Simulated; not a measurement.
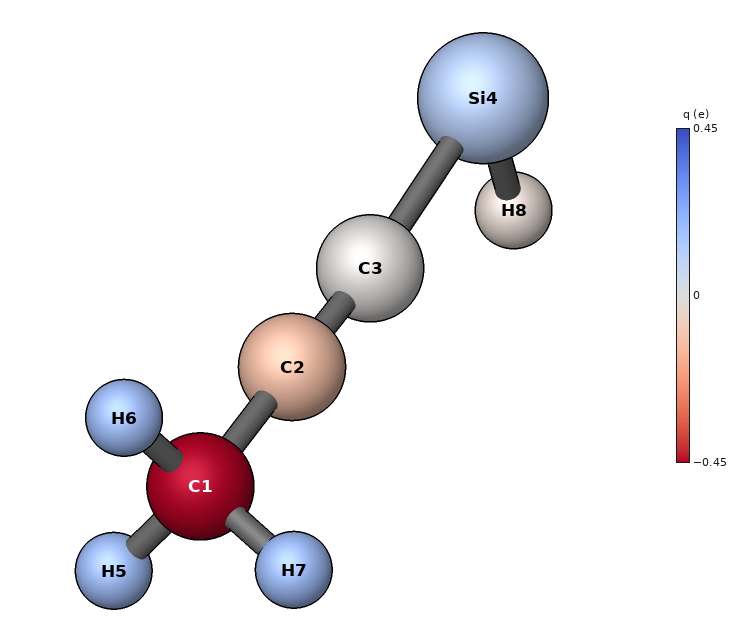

Atoms are coloured by their Mulliken charges. The computed structure is the end point of a PBE0-D4/def2-TZVP optimisation. No frequency run is at hand to confirm it as a minimum. Method: RKS PBE0-D4/def2-TZVP.

Q: Which atom carries the highest charge (most positive or least negative)?

A: H7 (0.17 e).

Q: And the lowest?

A: C1 (−0.45 e).

Give the Mulliken charges atom by atom.

```csv
atom,value (e)
C1,−0.45
C2,−0.12
C3,0.00
Si4,0.11
H5,0.16
H6,0.16
H7,0.17
H8,−0.03
```

Mulliken values depend strongly on the basis set and can even reverse the polarity of a bond.

Run time: the PBE0-D4/def2-TZVP run behind this (8 atoms in its input) needed 27 s (wall time) on 2 threads of Arm Neoverse V1. The host was shared, and the program was a development build.
